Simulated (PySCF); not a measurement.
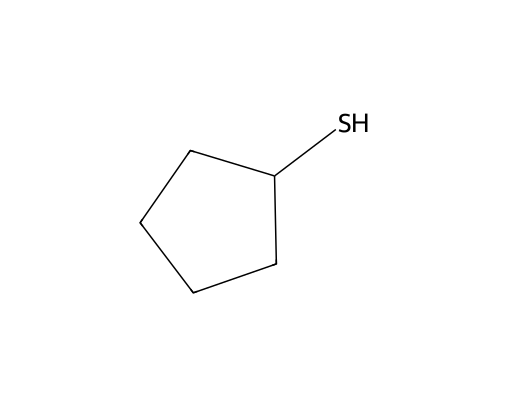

Structural formula above. The computed structure is the end point of a PBE0-D3(BJ)/def2-SVP optimisation. No frequency run is at hand to confirm it as a minimum.

Describe the 3D structure.

Formula C5H10S. SMILES: `SC1CCCC1`. Independent rings (smallest set): 1 of 5 members. Among its groups: thiol. This geometry has Cs symmetry. Coordination: 1 S bent; 5 C tetrahedral.

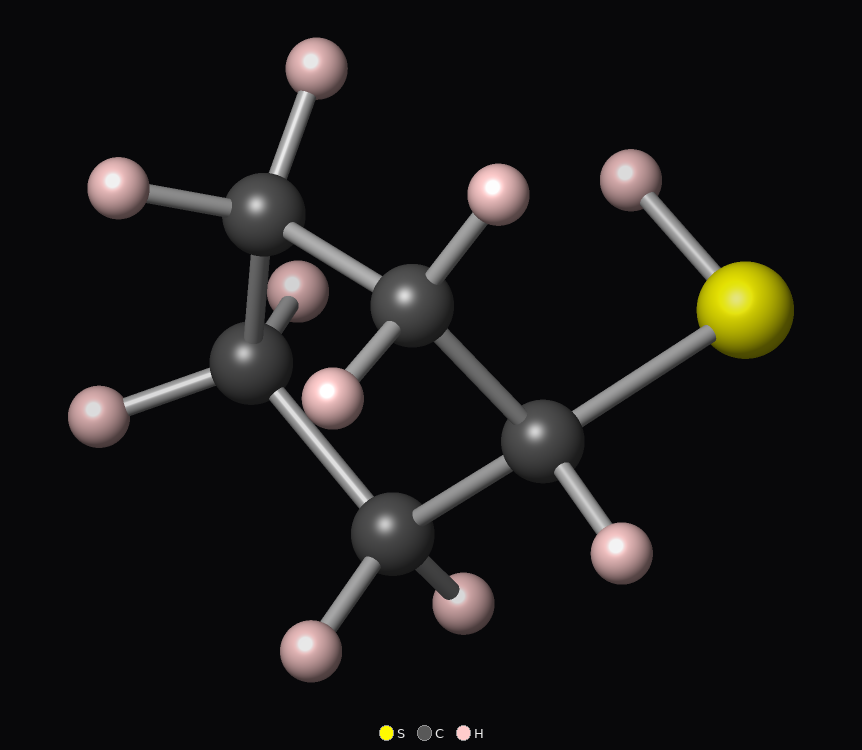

The PBE0-D3(BJ)/def2-SVP geometry optimisation behind this (16 atoms in its input) took 30 s of wall time on one thread (processor not recorded).
